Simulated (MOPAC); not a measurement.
**Excited-state calculation, with input and output: C2H11AsGaN**

The run: excited-state calculation of C2H11AsGaN. Method and program: PM3, closed shell (MOPAC 23.2.5).

The geometry comes from this level: GFN2-xTB.

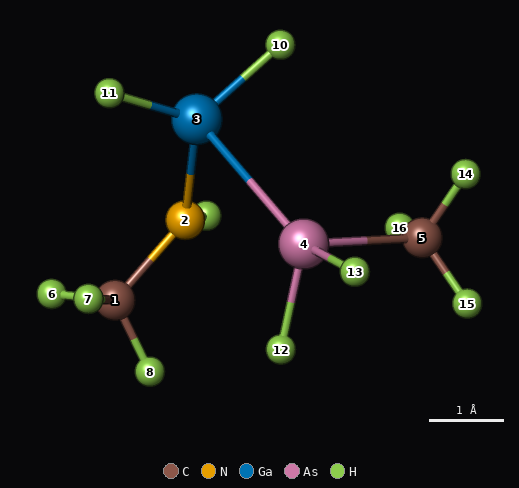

The structure as given in the input (ball-and-stick view, seen at a tilt; atoms are numbered from 1 in the order of the input). Sticks mark near contacts.

### Results in brief

| quantity | value |
| --- | --- |
| outcome | converged |
| heat of formation | 41.69 kcal/mol |
| basis functions | 31 |
| HOMO | −9.27 eV |
| LUMO | −2.78 eV |
| dipole moment | 2.72 D |
| hardware | 1 thread of Arm Neoverse N1, 98 GiB of memory available, shared host |
| peak memory | 0.074 GiB |

MOPAC's energies along a path are heats of formation.

### Input file (job.mop)
```
CIS 1SCF MECI CHARGE=0 C.I.=(2,1) PM3 AUX(PRECISION=9) THREADS=1
job C2H11AsGaN

C     -1.051870 1     1.097900 1     1.789510 1
N     -0.096950 1     1.380760 1     0.720440 1
Ga     1.551740 1     0.579840 1     0.625720 1
As     0.289850 1    -1.620290 1    -0.396410 1
C     -0.011800 1    -0.845450 1    -2.168260 1
H     -1.115600 1     1.907940 1     2.525010 1
H     -0.727930 1     0.188980 1     2.308780 1
H     -2.057680 1     0.921940 1     1.386730 1
H     -0.323720 1     2.264500 1     0.275750 1
H      2.388800 1     0.925220 1    -0.636180 1
H      2.206370 1     0.011120 1     1.910460 1
H     -1.146320 1    -1.707070 1     0.003880 1
H      0.252050 1    -3.061400 1    -0.843540 1
H      0.876260 1    -0.998980 1    -2.784250 1
H     -0.876870 1    -1.274890 1    -2.673340 1
H     -0.156330 1     0.229870 1    -2.044310 1
```

Command:
```bash
mopac job.mop
```

### Log
```
MOPAC v23.2.5
PM3 CALCULATION RESULTS

 *  PM3        - The PM3 Hamiltonian to be used
 *  CIS        - C.I. USES 1 ELECTRON EXCITATIONS ONLY
 *
 *
 *
 *                 CHARGE ON SYSTEM = 0
 *
 *
 *
 *  C.I.=(N,M) - 1 DOUBLY FILLED LEVELS USED IN A C.I. INVOLVING 2 M.O.'S
 *  1SCF       - DO 1 SCF AND THEN STOP
 *  THREADS=1  - MULTI-THREADING NOT USED
 *  AUX        - OUTPUT AUXILIARY INFORMATION
 *  MECI       - M.E.C.I. WORKING TO BE PRINTED
CIS 1SCF MECI CHARGE=0 C.I.=(2,1) PM3 AUX(PRECISION=9) THREADS=1
 job C2H11AsGaN

   ATOM   CHEMICAL          X               Y               Z
  NUMBER   SYMBOL      (ANGSTROMS)     (ANGSTROMS)     (ANGSTROMS)

     1       C         -1.05187000  *   1.09790000  *   1.78951000  *
     2       N         -0.09695000  *   1.38076000  *   0.72044000  *
     3      Ga          1.55174000  *   0.57984000  *   0.62572000  *
     4      As          0.28985000  *  -1.62029000  *  -0.39641000  *
     5       C         -0.01180000  *  -0.84545000  *  -2.16826000  *
     6       H         -1.11560000  *   1.90794000  *   2.52501000  *
     7       H         -0.72793000  *   0.18898000  *   2.30878000  *
     8       H         -2.05768000  *   0.92194000  *   1.38673000  *
     9       H         -0.32372000  *   2.26450000  *   0.27575000  *
    10       H          2.38880000  *   0.92522000  *  -0.63618000  *
    11       H          2.20637000  *   0.01112000  *   1.91046000  *
    12       H         -1.14632000  *  -1.70707000  *   0.00388000  *
    13       H          0.25205000  *  -3.06140000  *  -0.84354000  *
    14       H          0.87626000  *  -0.99898000  *  -2.78425000  *
    15       H         -0.87687000  *  -1.27489000  *  -2.67334000  *
    16       H         -0.15633000  *   0.22987000  *  -2.04431000  *

          CARTESIAN COORDINATES

    NO.       ATOM           X           Y           Z

     1         C         -1.0519      1.0979      1.7895
     2         N         -0.0969      1.3808      0.7204
     3        Ga          1.5517      0.5798      0.6257
     4        As          0.2899     -1.6203     -0.3964
     5         C         -0.0118     -0.8455     -2.1683
     6         H         -1.1156      1.9079      2.5250
     7         H         -0.7279      0.1890      2.3088
     8         H         -2.0577      0.9219      1.3867
     9         H         -0.3237      2.2645      0.2757
    10         H          2.3888      0.9252     -0.6362
    11         H          2.2064      0.0111      1.9105
    12         H         -1.1463     -1.7071      0.0039
    13         H          0.2520     -3.0614     -0.8435
    14         H          0.8763     -0.9990     -2.7843
    15         H         -0.8769     -1.2749     -2.6733
    16         H         -0.1563      0.2299     -2.0443

           Empirical Formula: C2 H11 N Ga As  =    16 atoms

      MOLECULAR POINT GROUP   :   C1

      RHF CALCULATION, NO. OF DOUBLY OCCUPIED LEVELS = 16

 -------------------------------------------------------------------------------
 CIS 1SCF MECI CHARGE=0 C.I.=(2,1) PM3 AUX(PRECISION=9) THREADS=1
 job C2H11AsGaN

     1SCF WAS SPECIFIED, SO BFGS WAS NOT USED
     SCF FIELD WAS ACHIEVED

                              PM3 CALCULATION

          FINAL HEAT OF FORMATION =         41.68754 KCAL/MOL =     174.42069 KJ/MOL

          COSMO AREA              =        157.78 SQUARE ANGSTROMS
          COSMO VOLUME            =        156.33 CUBIC ANGSTROMS

          IONIZATION POTENTIAL    =          9.266398 EV          STATE:   1 SINGLET A
          HOMO LUMO ENERGIES (EV) =         -9.266 -2.782
          NO. OF FILLED LEVELS    =         16
          MOLECULAR WEIGHT        =        193.7722         POINT GROUP:  C1

          MOLECULAR DIMENSIONS (Angstroms)

            Atom       Atom       Distance
            H    14    H     6     6.37228
            H    15    H    11     4.50820
            H    13    H     9     4.14831

          SCF CALCULATIONS        =          1

          WALL-CLOCK TIME         =      0.016 SECONDS
          COMPUTATION TIME        =      0.018 SECONDS

   ATOM   CHEMICAL          X               Y               Z
  NUMBER   SYMBOL      (ANGSTROMS)     (ANGSTROMS)     (ANGSTROMS)

     1       C         -1.05187000  *   1.09790000  *   1.78951000  *
     2       N         -0.09695000  *   1.38076000  *   0.72044000  *
     3      Ga          1.55174000  *   0.57984000  *   0.62572000  *
     4      As          0.28985000  *  -1.62029000  *  -0.39641000  *
     5       C         -0.01180000  *  -0.84545000  *  -2.16826000  *
     6       H         -1.11560000  *   1.90794000  *   2.52501000  *
     7       H         -0.72793000  *   0.18898000  *   2.30878000  *
     8       H         -2.05768000  *   0.92194000  *   1.38673000  *
     9       H         -0.32372000  *   2.26450000  *   0.27575000  *
    10       H          2.38880000  *   0.92522000  *  -0.63618000  *
    11       H          2.20637000  *   0.01112000  *   1.91046000  *
    12       H         -1.14632000  *  -1.70707000  *   0.00388000  *
    13       H          0.25205000  *  -3.06140000  *  -0.84354000  *
    14       H          0.87626000  *  -0.99898000  *  -2.78425000  *
    15       H         -0.87687000  *  -1.27489000  *  -2.67334000  *
    16       H         -0.15633000  *   0.22987000  *  -2.04431000  *

                             CARTESIAN COORDINATES

   1    C       -1.051870000     1.097900000     1.789510000
   2    N       -0.096950000     1.380760000     0.720440000
   3   Ga        1.551740000     0.579840000     0.625720000
   4   As        0.289850000    -1.620290000    -0.396410000
   5    C       -0.011800000    -0.845450000    -2.168260000
   6    H       -1.115600000     1.907940000     2.525010000
   7    H       -0.727930000     0.188980000     2.308780000
   8    H       -2.057680000     0.921940000     1.386730000
   9    H       -0.323720000     2.264500000     0.275750000
  10    H        2.388800000     0.925220000    -0.636180000
  11    H        2.206370000     0.011120000     1.910460000
  12    H       -1.146320000    -1.707070000     0.003880000
  13    H        0.252050000    -3.061400000    -0.843540000
  14    H        0.876260000    -0.998980000    -2.784250000
  15    H       -0.876870000    -1.274890000    -2.673340000
  16    H       -0.156330000     0.229870000    -2.044310000

           Empirical Formula: C2 H11 N Ga As  =    16 atoms

      MOLECULAR POINT GROUP   :   C1

                  EIGENVALUES
 -33.62198 -30.41572 -22.95260 -20.53989 -17.84771 -16.23260 -15.33121 -14.95987
 -14.58512 -13.85309 -12.41914 -12.35283 -11.42978 -10.97759 -10.51570  -9.26640
  -2.78241  -1.83390  -0.07400   0.33789   0.73642   0.79687   1.27206   3.15390
   3.46565   3.80601   3.84637   3.88127   3.89774   4.02117   4.76356

              NET ATOMIC CHARGES AND DIPOLE CONTRIBUTIONS

  ATOM NO.   TYPE          CHARGE      No. of ELECS.   s-Pop       p-Pop
    1          C          -0.131292        4.1313     1.14970     2.98159
    2          N          -0.047400        5.0474     1.44125     3.60615
    3         Ga          -0.309607        3.3096     1.04727     2.26234
    4         As           0.541567        4.4584     1.67931     2.77912
    5          C          -0.345244        4.3452     1.17458     3.17067
    6          H           0.051032        0.9490     0.94897
    7          H           0.059761        0.9402     0.94024
    8          H           0.055750        0.9442     0.94425
    9          H           0.049404        0.9506     0.95060
   10          H           0.060394        0.9396     0.93961
   11          H           0.063115        0.9369     0.93689
   12          H          -0.138470        1.1385     1.13847
   13          H          -0.131870        1.1319     1.13187
   14          H           0.078525        0.9215     0.92147
   15          H           0.066157        0.9338     0.93384
   16          H           0.078178        0.9218     0.92182
 DIPOLE           X         Y         Z       TOTAL
 POINT-CHG.    -0.001    -0.725     0.319     0.792
 HYBRID        -2.540     0.026    -1.005     2.731
 SUM           -2.541    -0.699    -0.686     2.723

          ATOMIC ORBITAL ELECTRON POPULATIONS

     Atom    s        px        py        pz
    1  C   1.14970   0.98034   1.02654   0.97472
    2  N   1.44125   1.17411   1.19336   1.23868
    3 Ga   1.04727   0.57568   0.69271   0.99395
    4 As   1.67931   0.98253   0.87986   0.91674
    5  C   1.17458   1.05213   1.05416   1.06439
    6  H   0.94897
    7  H   0.94024
    8  H   0.94425
    9  H   0.95060
   10  H   0.93961
   11  H   0.93689
   12  H   1.13847
   13  H   1.13187
   14  H   0.92147
   15  H   0.93384
   16  H   0.92182

          MULTI-ELECTRON CONFIGURATION INTERACTION CALCULATION

          COMPONENT OF SPIN  =  0.0

           NO OF CONFIGURATIONS CONSIDERED = 3

 CONFIGURATIONS CONSIDERED IN C.I.
 M.O. NUMBER :        16  17
          ENERGY

              1        1   0
          0.0000       1   0

              2        1   0
          1.5088       0   1

              3        0   1
          1.5088       1   0

  STATE       ENERGY (EV)        Q.N.  SPIN   SYMMETRY              POLARIZATION
         ABSOLUTE     RELATIVE                                X           Y           Z

    1+    0.000000    0.000000     1+  SINGLET     A
    2     0.673634    0.673634     1   TRIPLET     A
    3     2.343896    2.343896     2   SINGLET     A         0.4140      0.6165      0.0823
           The "+" symbol indicates the root used.

 *                    *
 * JOB ENDED NORMALLY *
 *                    *

 TOTAL JOB TIME:             0.02 SECONDS

 == MOPAC DONE ==
```

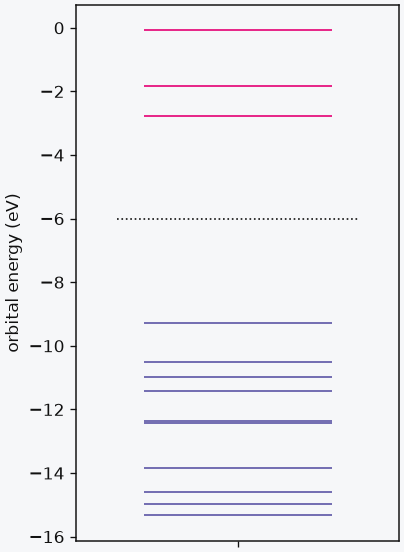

Orbital energies near the frontier; the dotted line parts filled from empty levels, and levels within 0.02 eV of each other stand side by side. Highest filled −9.27 eV, lowest empty −2.78 eV, 6.49 eV apart.
